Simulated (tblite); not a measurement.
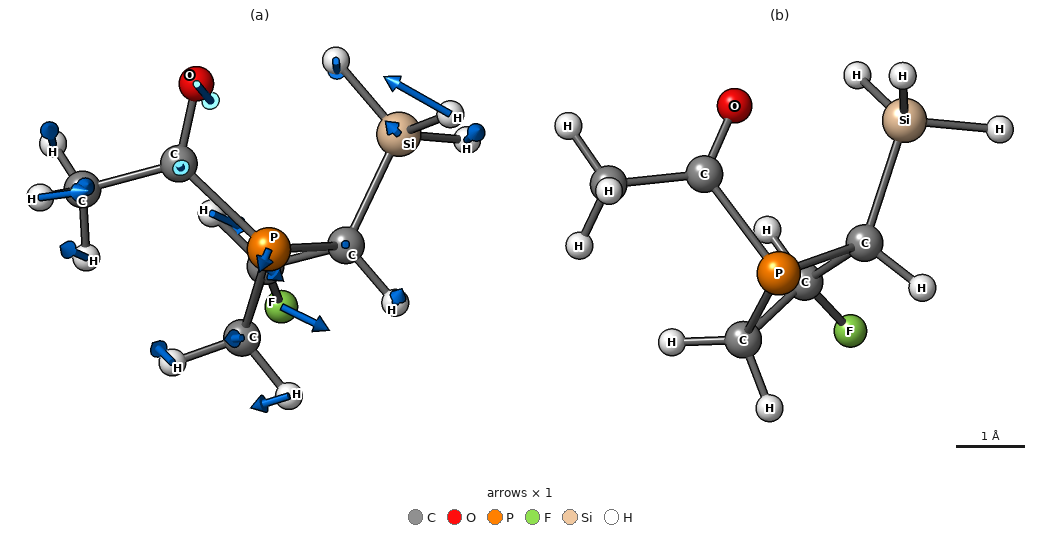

The structure of C5H10FOPSi before (left) and after (right) a relaxation, at one scale. The blue arrows give the displacements, at their true length.

A ball-and-stick model, seen at a tilt.

The calculation used tblite 0.8.0, GFN2-xTB geometry optimisation, gas phase. 

Q: Describe what moved and what it gained.

A: After 124 geometry steps the energy has fallen by 149.9 kJ/mol. The largest move after the best rigid fit is that of an H atom, 1.17 Å. By element the largest moves are H 1.17 Å, O 1.10 Å, F 0.82 Å, C 0.50 Å, P 0.40 Å, Si 0.33 Å. Near-neighbour distances that change, for instance: O–Si 3.580 → 2.610 Å, C–Si 1.837 → 1.919 Å, C–C 1.492 → 1.530 Å, C–H 1.126 → 1.089 Å. Bond angles that change, for instance: C–P–C 112.1° → 95.2°, C–C–C 87.0° → 98.1°, C–P–C 106.7° → 95.9°. Among other motions, torsion angles change about C–P by about 50°, C–C by about 35°, C–Si by about 25°. Cost: 0.92 s on 1 thread of Arm Neoverse V2, with other jobs on the host.
